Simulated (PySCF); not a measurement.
# UPBE/6-31G(d) (spherical functions, max memory mb 1860, preoptimised minimum) run of doublet C2H5F+

Wanted: an optimisation with harmonic vibrations of doublet C2H5F+. The job is set up through a Python script.

The calculation is run with PySCF 2.14.0.

## (1) The system as given

C2H5F+ has 8 atoms, charge +1, and is taken as a doublet. As SMILES of the parent species, `CCF`. All atoms were displaced at random from a relaxed shape. That shape belongs to the parent species and isn't relaxed for this state. The run starts from this shape.

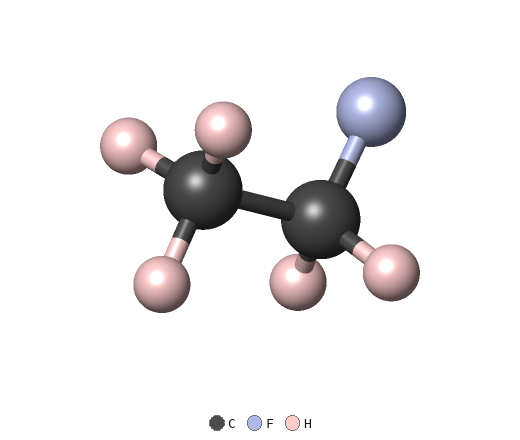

Viewed from a chosen angle; carbon dark grey, fluorine light blue, hydrogen pink.

## (2) An optimisation with harmonic vibrations at UPBE/6-31G(d) (spherical functions, max memory mb 1860, preoptimised minimum)

input.xyz

```xyz
8

C     -0.437789     0.602254    -0.236514
C      0.417717    -0.594169     0.226005
F      1.653852    -0.188851     0.543006
H     -1.486873     0.216706    -0.505884
H      0.011094     1.014031    -1.179402
H     -0.508229     1.354252     0.487404
H      0.479518    -1.368154    -0.536523
H     -0.081582    -1.079628     1.102362
```

job.py

```python
import numpy
from pyscf import gto, dft, symm
from pyscf.hessian import thermo
from pyscf.geomopt.geometric_solver import kernel as optimise

mol = gto.M(
    atom='input.xyz',
    charge=1,
    basis='6-31g*',
    spin=1,
    max_memory=1860,
    verbose=3,
)

mf = dft.UKS(mol)
mf.xc = 'pbe'
mf.grids.level = 4
mf.conv_tol = 1e-10
mf = mf.newton()
converged, mol_eq = optimise(mf, maxsteps=80)
print('converged:', converged)
print(mol_eq.tostring())

mf.reset(mol_eq)
mol = mol_eq
mf.kernel()
e_final = mf.e_tot
print('Final energy', e_final)
hess = mf.Hessian().kernel()
modes = thermo.harmonic_analysis(mol, hess)
print('frequencies (1/cm)', numpy.round(modes['freq_wavenumber'], 1))
symm.geom.TOLERANCE = 1e-3  # for the symmetry number
th = thermo.thermo(mf, modes['freq_au'], 298.15, 101325)
thermo.dump_thermo(mol, th)
```

Run with:

```sh
$ OMP_NUM_THREADS=1 python job.py
```

What it wrote:

```text
maxiter                   80
----------------------------------------------------------
Custom engine selected.
Bonds will be generated from interatomic distances less than 1.20 times sum of covalent radii
24 internal coordinates being used (instead of 24 Cartesians)
Internal coordinate system (atoms numbered from 1):
Distance 1-2
Distance 1-4
Distance 1-5
Distance 1-6
Distance 2-3
Distance 2-7
Distance 2-8
Angle 2-1-4
Angle 2-1-5
Angle 2-1-6
Angle 4-1-5
Angle 4-1-6
Angle 5-1-6
Angle 1-2-3
Angle 1-2-7
Angle 1-2-8
Angle 3-2-7
Angle 3-2-8
Angle 7-2-8
Dihedral 4-1-2-3
Dihedral 4-1-2-7
Dihedral 4-1-2-8
Dihedral 5-1-2-3
Dihedral 5-1-2-7
Dihedral 5-1-2-8
Dihedral 6-1-2-3
Dihedral 6-1-2-7
Dihedral 6-1-2-8
Translation-X 1-8
Translation-Y 1-8
Translation-Z 1-8
Rotation-A 1-8
Rotation-B 1-8
Rotation-C 1-8
> ===== Optimization Info: ====
> Job type: Energy minimization
> Maximum number of optimization cycles: 80
> Initial / maximum trust radius (Angstrom): 0.100 / 0.300
> Convergence Criteria:
> Will converge when all 5 criteria are reached:
>  |Delta-E| < 1.00e-06
>  RMS-Grad  < 3.00e-04
>  Max-Grad  < 4.50e-04
>  RMS-Disp  < 1.20e-03
>  Max-Disp  < 1.80e-03
> === End Optimization Info ===

Geometry optimization cycle 1
Cartesian coordinates (Angstrom)
 Atom        New coordinates             dX        dY        dZ
   C  -0.437789   0.602254  -0.236514    0.000000  0.000000  0.000000
   C   0.417717  -0.594169   0.226005    0.000000  0.000000  0.000000
   F   1.653852  -0.188851   0.543006    0.000000  0.000000  0.000000
[... 4 lines of this table left out ...]
   H  -0.081582  -1.079628   1.102362    0.000000  0.000000  0.000000

WARN: Mole.unit (angstrom) is changed to Bohr

converged SCF energy = -178.41922266455  <S^2> = 0.75139253  2S+1 = 2.001392
--------------- SecondOrderUKS_Scanner gradients ---------------
         x                y                z
0 C     0.0316097329     0.0705168040     0.0127909232
1 C     0.0026537635    -0.0628316931     0.0443815069
2 F    -0.0094509217     0.0082686796    -0.0115754350
[... 4 lines of this table left out ...]
7 H     0.0084102762     0.0091839772    -0.0153574925
----------------------------------------------
cycle 1: E = -178.419222665  dE = -178.419  norm(grad) = 0.129508
Step    0 : Gradient = 4.579e-02/7.833e-02 (rms/max) Energy = -178.4192226645
Hessian Eigenvalues: 2.30000e-02 5.00000e-02 5.00000e-02 ... 3.50139e-01 4.04086e-01 5.74396e-01

Geometry optimization cycle 2
Cartesian coordinates (Angstrom)
 Atom        New coordinates             dX        dY        dZ
   C  -0.467726   0.590082  -0.226411   -0.029937 -0.012172  0.010103
   C   0.426625  -0.562457   0.155442    0.008908  0.031712 -0.070563
   F   1.664343  -0.225746   0.567342    0.010491 -0.036895  0.024336
[... 4 lines of this table left out ...]
   H  -0.094309  -1.047112   1.061976   -0.012727  0.032516 -0.040386
converged SCF energy = -178.43346782717  <S^2> = 0.75151671  2S+1 = 2.0015161
--------------- SecondOrderUKS_Scanner gradients ---------------
         x                y                z
0 C     0.0040402677     0.0172781497    -0.0047951538
1 C    -0.0071125140    -0.0164892611     0.0143698233
2 F     0.0023157948     0.0008734240    -0.0020456725
[... 4 lines of this table left out ...]
7 H     0.0036422650     0.0045788821    -0.0054583602
----------------------------------------------
cycle 2: E = -178.433467827  dE = -0.0142452  norm(grad) = 0.031877
Step    1 : Displace = 6.191e-02/9.368e-02 (rms/max) Trust = 1.000e-01 (=) Grad = 1.127e-02/2.300e-02 (rms/max) E (change) = -178.4334678272 (-1.425e-02) Quality = 1.104
Hessian Eigenvalues: 2.30204e-02 5.00000e-02 5.00000e-02 ... 3.56614e-01 4.18203e-01 5.76768e-01

Geometry optimization cycle 3
Cartesian coordinates (Angstrom)
 Atom        New coordinates             dX        dY        dZ
   C  -0.472068   0.571999  -0.227509   -0.004342 -0.018083 -0.001098
   C   0.430931  -0.549262   0.137057    0.004306  0.013194 -0.018385
   F   1.658859  -0.213112   0.573584   -0.005484  0.012634  0.006242
[... 4 lines of this table left out ...]
   H  -0.098243  -1.042760   1.055644   -0.003934  0.004351 -0.006333
converged SCF energy = -178.434737973559  <S^2> = 0.75160194  2S+1 = 2.0016013
--------------- SecondOrderUKS_Scanner gradients ---------------
         x                y                z
0 C     0.0003854416     0.0041548181    -0.0017941476
1 C    -0.0057360258    -0.0052024300     0.0017857769
2 F     0.0025166249     0.0009323058     0.0003854085
[... 4 lines of this table left out ...]
7 H     0.0008787810     0.0030033286    -0.0016782827
----------------------------------------------
cycle 3: E = -178.434737974  dE = -0.00127015  norm(grad) = 0.0114911
Step    2 : Displace = 1.751e-02/2.355e-02 (rms/max) Trust = 1.414e-01 (+) Grad = 4.063e-03/7.947e-03 (rms/max) E (change) = -178.4347379736 (-1.270e-03) Quality = 1.316
Hessian Eigenvalues: 2.27959e-02 3.86491e-02 5.00000e-02 ... 3.54930e-01 4.18302e-01 5.77070e-01

Geometry optimization cycle 4
Cartesian coordinates (Angstrom)
 Atom        New coordinates             dX        dY        dZ
   C  -0.474181   0.562120  -0.232281   -0.002113 -0.009880 -0.004772
   C   0.437087  -0.543081   0.132839    0.006156  0.006182 -0.004217
   F   1.658786  -0.210467   0.578422   -0.000072  0.002645  0.004839
[... 4 lines of this table left out ...]
   H  -0.091221  -1.055651   1.057106    0.007022 -0.012891  0.001462
converged SCF energy = -178.435178173962  <S^2> = 0.75166611  2S+1 = 2.0016654
--------------- SecondOrderUKS_Scanner gradients ---------------
         x                y                z
0 C    -0.0025498556    -0.0000952687     0.0012593621
1 C     0.0001994850    -0.0026219896    -0.0044738283
2 F     0.0011722120     0.0002535904     0.0013942648
[... 4 lines of this table left out ...]
7 H    -0.0006407207     0.0014633685     0.0010568937
----------------------------------------------
cycle 4: E = -178.435178174  dE = -0.0004402  norm(grad) = 0.006884
Step    3 : Displace = 1.834e-02/3.272e-02 (rms/max) Trust = 2.000e-01 (+) Grad = 2.434e-03/5.189e-03 (rms/max) E (change) = -178.4351781740 (-4.402e-04) Quality = 1.249
Hessian Eigenvalues: 2.15664e-02 3.36508e-02 5.00000e-02 ... 3.61486e-01 4.17244e-01 5.69680e-01

Geometry optimization cycle 5
Cartesian coordinates (Angstrom)
 Atom        New coordinates             dX        dY        dZ
   C  -0.471435   0.559681  -0.236389    0.002745 -0.002438 -0.004108
   C   0.437506  -0.538212   0.137927    0.000419  0.004869  0.005088
   F   1.659285  -0.208346   0.576730    0.000499  0.002121 -0.001693
[... 4 lines of this table left out ...]
   H  -0.084601  -1.071138   1.058805    0.006620 -0.015487  0.001699
converged SCF energy = -178.435368943965  <S^2> = 0.75167392  2S+1 = 2.0016732
--------------- SecondOrderUKS_Scanner gradients ---------------
         x                y                z
0 C    -0.0029253086    -0.0006868899     0.0030097223
1 C     0.0031481084    -0.0024450795    -0.0059045427
2 F    -0.0003620637     0.0001843425     0.0011129717
[... 4 lines of this table left out ...]
7 H    -0.0013483795     0.0007853987     0.0020306477
----------------------------------------------
cycle 5: E = -178.435368944  dE = -0.00019077  norm(grad) = 0.00907286
Step    4 : Displace = 1.317e-02/2.197e-02 (rms/max) Trust = 2.828e-01 (+) Grad = 3.208e-03/7.124e-03 (rms/max) E (change) = -178.4353689440 (-1.908e-04) Quality = 1.602
Hessian Eigenvalues: 1.37528e-02 2.64822e-02 5.00000e-02 ... 3.68305e-01 4.34312e-01 5.88768e-01

Geometry optimization cycle 6
Cartesian coordinates (Angstrom)
 Atom        New coordinates             dX        dY        dZ
   C  -0.462721   0.558981  -0.247943    0.008714 -0.000700 -0.011554
   C   0.433427  -0.524004   0.158687   -0.004078  0.014208  0.020760
   F   1.662866  -0.206104   0.569209    0.003580  0.002241 -0.007520
[... 4 lines of this table left out ...]
   H  -0.062660  -1.114785   1.060417    0.021941 -0.043647  0.001612
converged SCF energy = -178.435682312904  <S^2> = 0.75161742  2S+1 = 2.0016168
--------------- SecondOrderUKS_Scanner gradients ---------------
         x                y                z
0 C    -0.0011504512    -0.0021593051     0.0063744413
1 C     0.0059912241     0.0001892144    -0.0078349285
2 F    -0.0027244057    -0.0001604193     0.0003838693
[... 4 lines of this table left out ...]
7 H    -0.0021177460    -0.0013185393     0.0033050171
----------------------------------------------
cycle 6: E = -178.435682313  dE = -0.000313369  norm(grad) = 0.0139151
Step    5 : Displace = 3.157e-02/4.913e-02 (rms/max) Trust = 3.000e-01 (+) Grad = 4.920e-03/9.865e-03 (rms/max) E (change) = -178.4356823129 (-3.134e-04) Quality = 1.194
Hessian Eigenvalues: 1.29979e-02 2.56184e-02 5.00000e-02 ... 3.65668e-01 4.40864e-01 6.07223e-01

Geometry optimization cycle 7
Cartesian coordinates (Angstrom)
 Atom        New coordinates             dX        dY        dZ
   C  -0.459322   0.562780  -0.253522    0.003399  0.003799 -0.005579
   C   0.428679  -0.518852   0.173268   -0.004748  0.005152  0.014581
   F   1.665805  -0.206602   0.564437    0.002939 -0.000498 -0.004772
[... 4 lines of this table left out ...]
   H  -0.051947  -1.131415   1.060055    0.010713 -0.016630 -0.000363
converged SCF energy = -178.435924577206  <S^2> = 0.7515518  2S+1 = 2.0015512
--------------- SecondOrderUKS_Scanner gradients ---------------
         x                y                z
0 C    -0.0003540785    -0.0003889742     0.0055477738
1 C     0.0054107317    -0.0003403953    -0.0058677354
2 F    -0.0024648679    -0.0000172030     0.0000714771
[... 4 lines of this table left out ...]
7 H    -0.0017349951    -0.0014683874     0.0025617258
----------------------------------------------
cycle 7: E = -178.435924577  dE = -0.000242264  norm(grad) = 0.0116173
Step    6 : Displace = 1.100e-02/1.967e-02 (rms/max) Trust = 3.000e-01 (=) Grad = 4.107e-03/7.989e-03 (rms/max) E (change) = -178.4359245772 (-2.423e-04) Quality = 1.689
Hessian Eigenvalues: 1.20561e-02 2.23410e-02 3.48743e-02 ... 3.46289e-01 4.15738e-01 5.74704e-01

Geometry optimization cycle 8
Cartesian coordinates (Angstrom)
 Atom        New coordinates             dX        dY        dZ
   C  -0.455074   0.571243  -0.264705    0.004247  0.008463 -0.011183
   C   0.413692  -0.509122   0.205912   -0.014987  0.009731  0.032644
   F   1.669678  -0.208874   0.553697    0.003873 -0.002272 -0.010740
[... 4 lines of this table left out ...]
   H  -0.030824  -1.155491   1.057627    0.021122 -0.024076 -0.002428
converged SCF energy = -178.436303121787  <S^2> = 0.75145284  2S+1 = 2.0014523
--------------- SecondOrderUKS_Scanner gradients ---------------
         x                y                z
0 C     0.0006868537     0.0034507212     0.0014175881
1 C     0.0009536984    -0.0021295624     0.0001111486
2 F    -0.0008164260     0.0001872874    -0.0002609894
[... 4 lines of this table left out ...]
7 H     0.0002255596     0.0003395841    -0.0009021039
----------------------------------------------
cycle 8: E = -178.436303122  dE = -0.000378545  norm(grad) = 0.00513286
Step    7 : Displace = 2.230e-02/3.781e-02 (rms/max) Trust = 3.000e-01 (=) Grad = 1.815e-03/3.793e-03 (rms/max) E (change) = -178.4363031218 (-3.785e-04) Quality = 1.043
Hessian Eigenvalues: 1.12796e-02 2.18869e-02 3.60876e-02 ... 3.43473e-01 4.11468e-01 5.70604e-01

Geometry optimization cycle 9
Cartesian coordinates (Angstrom)
 Atom        New coordinates             dX        dY        dZ
   C  -0.455805   0.569079  -0.267239   -0.000731 -0.002164 -0.002534
   C   0.411459  -0.506954   0.209772   -0.002233  0.002167  0.003860
   F   1.669993  -0.208897   0.552942    0.000315 -0.000023 -0.000754
[... 4 lines of this table left out ...]
   H  -0.027553  -1.159759   1.059529    0.003271 -0.004268  0.001902
converged SCF energy = -178.436335561495  <S^2> = 0.75145874  2S+1 = 2.0014582
--------------- SecondOrderUKS_Scanner gradients ---------------
         x                y                z
0 C     0.0005434489     0.0012328412     0.0008956087
1 C     0.0000112687     0.0003622033    -0.0002417769
2 F    -0.0002426373    -0.0001260873    -0.0000402208
[... 4 lines of this table left out ...]
7 H     0.0001550073    -0.0001780546    -0.0003403780
----------------------------------------------
cycle 9: E = -178.436335561  dE = -3.24397e-05  norm(grad) = 0.00208467
Step    8 : Displace = 3.707e-03/5.736e-03 (rms/max) Trust = 3.000e-01 (=) Grad = 7.370e-04/1.618e-03 (rms/max) E (change) = -178.4363355615 (-3.244e-05) Quality = 1.355
Hessian Eigenvalues: 1.36376e-02 1.96572e-02 3.44081e-02 ... 3.43869e-01 3.99842e-01 5.68210e-01

Geometry optimization cycle 10
Cartesian coordinates (Angstrom)
 Atom        New coordinates             dX        dY        dZ
   C  -0.458213   0.566496  -0.268012   -0.002408 -0.002583 -0.000774
   C   0.410747  -0.508863   0.209786   -0.000712 -0.001909  0.000014
   F   1.669926  -0.208325   0.552996   -0.000067  0.000573  0.000054
[... 4 lines of this table left out ...]
   H  -0.029326  -1.157562   1.062772   -0.001773  0.002197  0.003243
converged SCF energy = -178.436345337524  <S^2> = 0.75146874  2S+1 = 2.0014682
--------------- SecondOrderUKS_Scanner gradients ---------------
         x                y                z
0 C    -0.0006279964     0.0003387591    -0.0001565733
1 C     0.0002506488     0.0004438951    -0.0002021395
2 F     0.0003860738    -0.0000826083     0.0001827806
[... 4 lines of this table left out ...]
7 H    -0.0002382593    -0.0000110337     0.0003538790
----------------------------------------------
cycle 10: E = -178.436345338  dE = -9.77603e-06  norm(grad) = 0.00136682
Step    9 : Displace = 5.336e-03/9.075e-03 (rms/max) Trust = 3.000e-01 (=) Grad = 4.832e-04/7.305e-04 (rms/max) E (change) = -178.4363453375 (-9.776e-06) Quality = 0.593
Hessian Eigenvalues: 1.31555e-02 2.18097e-02 3.84166e-02 ... 3.59607e-01 4.00027e-01 5.74503e-01

Geometry optimization cycle 11
Cartesian coordinates (Angstrom)
 Atom        New coordinates             dX        dY        dZ
   C  -0.457383   0.565999  -0.269229    0.000830 -0.000498 -0.001217
   C   0.409734  -0.508280   0.211716   -0.001014  0.000583  0.001930
   F   1.669305  -0.207730   0.551849   -0.000621  0.000594 -0.001147
[... 4 lines of this table left out ...]
   H  -0.027056  -1.160763   1.062432    0.002270 -0.003201 -0.000340
converged SCF energy = -178.43635085579  <S^2> = 0.75146484  2S+1 = 2.0014643
--------------- SecondOrderUKS_Scanner gradients ---------------
         x                y                z
0 C     0.0000420295    -0.0001109869    -0.0000224692
1 C    -0.0001431794     0.0006430207    -0.0001922439
2 F     0.0000462521    -0.0000569647     0.0000476441
[... 4 lines of this table left out ...]
7 H    -0.0000291210    -0.0002514830     0.0001582161
----------------------------------------------
cycle 11: E = -178.436350856  dE = -5.51827e-06  norm(grad) = 0.000826882
Step   10 : Displace = 2.703e-03/3.963e-03 (rms/max) Trust = 3.000e-01 (=) Grad = 2.923e-04/6.862e-04 (rms/max) E (change) = -178.4363508558 (-5.518e-06) Quality = 0.979
Hessian Eigenvalues: 1.41394e-02 2.13071e-02 3.82542e-02 ... 3.32633e-01 3.99064e-01 5.70316e-01

Geometry optimization cycle 12
Cartesian coordinates (Angstrom)
 Atom        New coordinates             dX        dY        dZ
   C  -0.457463   0.565844  -0.269165   -0.000080 -0.000155  0.000064
   C   0.409912  -0.508658   0.211319    0.000178 -0.000377 -0.000397
   F   1.669305  -0.207713   0.551552   -0.000000  0.000017 -0.000297
[... 4 lines of this table left out ...]
   H  -0.027520  -1.159738   1.062332   -0.000464  0.001025 -0.000099
converged SCF energy = -178.436351633348  <S^2> = 0.75146305  2S+1 = 2.0014625
--------------- SecondOrderUKS_Scanner gradients ---------------
         x                y                z
0 C     0.0000526001     0.0000275079     0.0000441213
1 C    -0.0000183565     0.0002419136    -0.0001000019
2 F    -0.0000134152    -0.0000188692     0.0000193380
[... 4 lines of this table left out ...]
7 H    -0.0000144388    -0.0001071686     0.0000317715
----------------------------------------------
cycle 12: E = -178.436351633  dE = -7.77558e-07  norm(grad) = 0.000316879
Step   11 : Displace = 5.838e-04/1.075e-03 (rms/max) Trust = 3.000e-01 (=) Grad = 1.120e-04/2.624e-04 (rms/max) E (change) = -178.4363516333 (-7.776e-07) Quality = 1.340
Hessian Eigenvalues: 1.41394e-02 2.13071e-02 3.82542e-02 ... 3.32633e-01 3.99064e-01 5.70316e-01
Converged! =D

converged: True
C          -0.45746280        0.56584386       -0.26916548
C           0.40991184       -0.50865761        0.21131889
F           1.66930497       -0.20771291        0.55155220
[... 4 lines of this table left out ...]
H          -0.02751957       -1.15973809        1.06233219

WARN: HOMO -0.313161288403445 >= LUMO -0.313161288403446

converged SCF energy = -178.436351633345  <S^2> = 0.75146302  2S+1 = 2.0014625
Final energy -178.43635163334466
frequencies (1/cm) [ 142.7  435.1  437.2  717.2  899.3  980.2 1006.5 1073.6 1160.4 1190.9
 1208.2 1375.1 1416.5 2379.9 2578.  2793.4 2834.1 3112.6]
temperature 298.1500 [K]
pressure 101325.00 [Pa]
Rotational constants [GHz] 39.68665 9.19939 8.14446
Symmetry number 1
Zero-point energy (ZPE) 0.05864 [Eh]   153964.693 [J/mol]
                           tot       elec      trans        rot        vib
Entropy [J/mol/K]       277.902      5.763    157.042     92.915     22.182
Cv [J/mol/K]             58.109      0.000     12.472     12.472     33.165
Cp [J/mol/K]             66.423      0.000     20.786     12.472     33.165
Internal energy [J/mol]                      3718.434   3718.434 158007.305
Internal energy [Eh]   -178.37334  -178.43635
Enthalpy [J/mol]                             6197.391   3718.434 158007.305
Enthalpy [Eh]          -178.37239
Gibbs free energy [J/mol]                  -40624.659 -23984.106 151393.765
Gibbs free energy [Eh] -178.40395
```

It took 5.5 min on 1 thread of Arm Neoverse V2, shared host; peak memory 0.95 GiB.

## (3) Summary of results

Level: UPBE/6-31G* (spherical functions, max memory mb 1860, preoptimised minimum).

| quantity | value |
| --- | --- |
| total energy | -178.43635 Eh |
| HOMO energy (highest over α and β) | -15.17 eV |
| LUMO energy (lowest over α and β) | -14.22 eV |
| ⟨S²⟩ | 0.751 |
| lowest harmonic wavenumber | 143 cm⁻¹ |
| highest harmonic wavenumber | 3113 cm⁻¹ |
| zero-point energy | 154.0 kJ/mol |
| ideal-gas entropy at 298.15 K (symmetry number 1 as used) | 66.4 cal/(mol K) |

In words: At the final geometry: Bond lengths: C1–C2 1.462 Å, C2–F3 1.339 Å, C1–H4 1.100 Å, C1–H5 1.125 Å, C1–H6 1.125 Å, C2–H7 1.157 Å, C2–H8 1.157 Å. Some angles: C1–C2–F3 118.4°, C1–C2–H7 115.5°, C1–C2–H8 115.5°, F3–C2–H7 107.2°, F3–C2–H8 107.2°, C2–C1–H4 112.2°, C2–C1–H5 111.7°, C2–C1–H6 111.8°, H7–C2–H8 88.9°, H4–C1–H5 110.3°. All 18 modes are real, so the shape is a minimum at this level.
